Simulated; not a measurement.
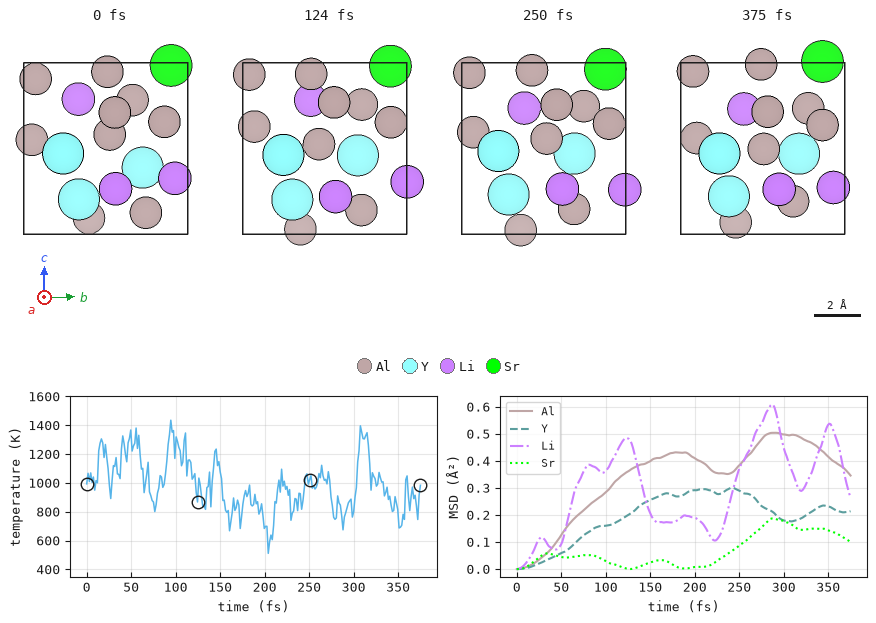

Molecular dynamics of an amorphous cell of composition SrLi$_{3}$Y$_{3}$Al$_{9}$ (16 atoms in the cell), 375 fs long. It starts from the last geometry of an earlier run, with fresh velocities. Frames and the history of the run. Style: spheres-only. Shown: the simulation cell, along the a axis.

The calculation used an electronic-structure code, DFT PBE, scalar-relativistic, plane waves, PAW. Run with plane-wave cutoff 420 eV; k-point mesh 1 × 1 × 1; Fermi-Dirac smearing 0.0913 eV; volume 1.05 times that of the reference cell; set temperature 1060 K; time step 1.5 fs.

### What happens in this trajectory?

Over the second half the temperature averages 921 K (spread ±160 K). The potential energy still changes at the end, so equilibrium isn't shown. The potential energy in the second half lies on average 49.2 meV per atom below the first frame. The mean pressure there is −0.3 GPa. In the second half of the run the atoms are, in the root-mean-square, this far from where they began (common drift taken out): Al 0.65 Å, Li 0.60 Å, Y 0.49 Å, Sr 0.33 Å. Against the typical shortest distance between atoms in the first frame, about 2.6 Å these are large excursions, but over 375 fs one can't yet tell strong vibration from the start of diffusion.

Limits of the set-up: the k-point mesh may be coarse for a cell with partly filled bands; the periodic images lie only 7.2 Å apart, so the values are limited by the cell's size.

The run took 5 min on 2 threads of Arm Neoverse V1, on a shared host, peak memory 0.48 GiB.
